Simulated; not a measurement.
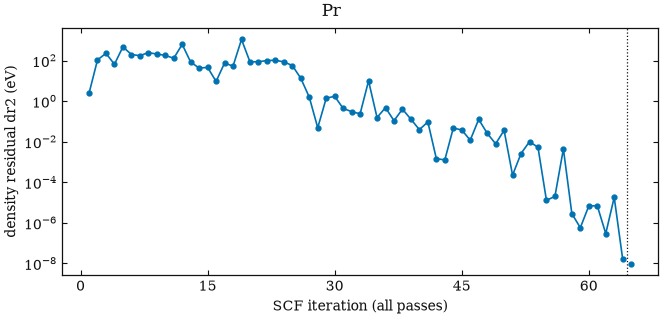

Convergence history. SCF iterations of a calculation: density residual dr2. The run: Pr (P6_3/mmc, 4 atoms in the cell), by DFT PBE, spin-orbit coupling, plane waves, PAW; cutoff 600 eV, 14×14×4 k-mesh, Gaussian smearing of 0.05 eV. The dotted line parts a first SCF on fewer bands from the closing SCF on all bands, which starts from the first one's density.

It was still iterating, at step 65, when the time limit ended it. There are 2 passes, of 64 and 1 iterations. The program keeps the magnetisation out of the quasi-Newton mixer until iteration 18 and then restarts the mixer with it. The residual starts near 2 and ends near 9 × 10⁻⁹ eV.

The PBE fixed-volume relaxation with spin-orbit coupling behind this (4 atoms in its input) was stopped at its time limit after 5.6 min of wall time on 8 threads (processor not recorded). The program was a development build.
